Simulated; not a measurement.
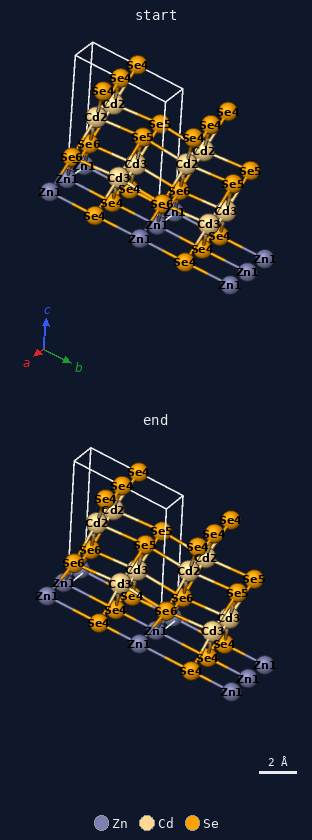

The structure of crystalline ZnCd2Se3 (built on the NaPr2Se3-71 type type) before (top) and after (bottom) a relaxation, at one scale.

Style: ball-and-stick. Shown: the cell of the calculation, reduced to other axes, repeated 2 × 2 × 1 with one cell outlined, slightly off an axis. Lengths and directions refer to the drawn axes.

Case: shaken.

All numbers below come from DFT, PBEsol, plane waves, PAW. Settings: plane-wave cutoff 420 eV; k-point mesh 6 × 6 × 6; occupations fermi dirac; smearing width 0.05 eV; no spin polarisation; cell and atoms relaxed; force threshold 0.01 eV/Å; at most 120 steps.

Summarise the run.

Answer. The atom that moves furthest relative to the cell is Zn1 (0.23 Å roughly along −b). By element the largest moves are Zn 0.23 Å, Se 0.12 Å, Cd 0.06 Å. Cell: a 3.880 → 3.842 Å (−1.0 %), b 5.549 → 5.684 Å (+2.4 %), c 6.795 → 6.766 Å (−0.4 %), α 113.9° → 114.8°, β 105.9° → 106.5°, γ 91.1° → 90.0°. Volume +0.1 %. Near-neighbour distances that change, for instance: Zn1–Se4 2.787 → 3.200 Å, Zn1–Se4 (another image) 2.762 → 2.484 Å, Cd2–Se5 2.769 → 2.919 Å, Cd3–Se6 2.777 → 2.919 Å. Among the angles between lasting bonds that change: Se5–Zn1–Se6 179.4° → 166.8°, Se5–Zn1–Se6 177.7° → 166.8°, Zn1–Se5–Cd2 94.4° → 85.8°. The space group (tolerance 0.01 Å) goes from P1 (No. 1) to Imm2 (No. 44). Over 13 accepted moves (17 points after the start) the energy falls by 6.5 meV per atom. The largest force component goes from 0.17 to 0.0019 eV/Å. Pressure: −0.68 GPa at the start and 0.00 GPa at the end. The line search rejected the trial steps at points 9, 10, 15 of the run, counted from 0. The SCF was repeated once at an unchanged geometry on a basis and grid sized afresh for the cell, which shifted the energy by less than 0.05 meV per atom at most. Cost: 12 min on 2 threads of Arm Neoverse V2, on a shared host, peak memory 0.89 GiB.
